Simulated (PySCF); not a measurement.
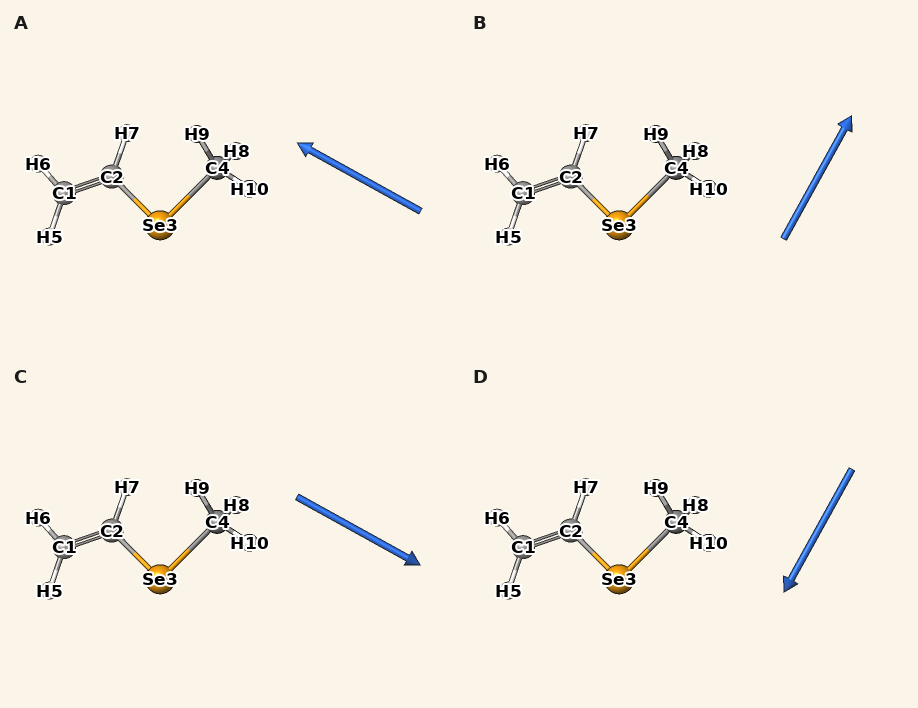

The same molecule four times, each with an arrow. The geometry was computed by an optimisation with GFN2-xTB. No frequency run is at hand to confirm it as a minimum. Method: PBE0/pcSseg-1, gas phase (PySCF 2.14.0).

Which arrow points along the dipole moment, from the negative to the positive end?

Answer. B. The dipole moment is 1.48 D; it points from the side of H5 to the side of H8, H9 (the outermost atoms at the two ends).

The geometry is semi-empirical. Around Se such bond lengths and angles can be off by a tenth of an ångström or more and by several degrees, and values that hang on the shape move with them.

The PBE0/pcSseg-1 NMR shielding run behind this (10 atoms in its input) took 14 s of wall time on one thread (processor not recorded).
